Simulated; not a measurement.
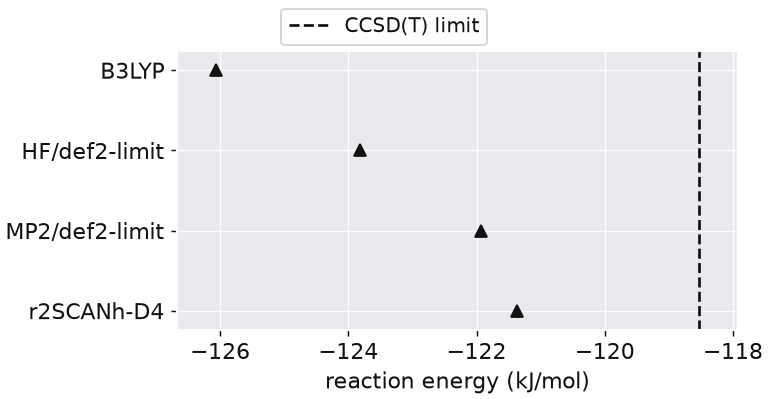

Electronic reaction energy of GeHOCl₃ ([OH][Ge]([Cl])([Cl])[Cl]) + CH₈BNSi (CNB[SiH3]) → GeSiH₃Cl₃ ([SiH3][Ge]([Cl])([Cl])[Cl]) + CH₆BNO (CNBO) (SMILES in brackets) at several levels (functionals in def2-TZVPP unless a basis is named), isolated molecules at PBE0-D4 triple-zeta geometries, minima by their frequencies, no zero-point or thermal terms. The line is frozen-core CCSD(T) at the basis limit (MP2 extrapolated from triple and quadruple zeta, plus CCSD(T) less MP2 in a smaller set). No dispersion term is added to B3LYP. The limit lies 6.4 kJ/mol from CCSD(T)/def2-TZVPP, so the line itself is uncertain by a part of that.

Which level comes closest to the line (CCSD(T) limit), and which misses most?

Closest r2SCANh-D4 (−121.4 kJ/mol), against −118.5 kJ/mol; farthest B3LYP (−126.1 kJ/mol).

What do zero-point energy and temperature add?

Zero-point change 4.2 kJ/mol; at 298.15 K and 1 bar the CCSD(T) limit plus thermal terms gives an enthalpy of reaction of −114.5 and a free energy of −111.0 kJ/mol (harmonic PBE0-D4 modes, ideal gas).

Note: no scalar relativity up to krypton; outer-core shells are correlated without core-valence functions, which makes the correlated values less sure; one conformer of each flexible molecule.
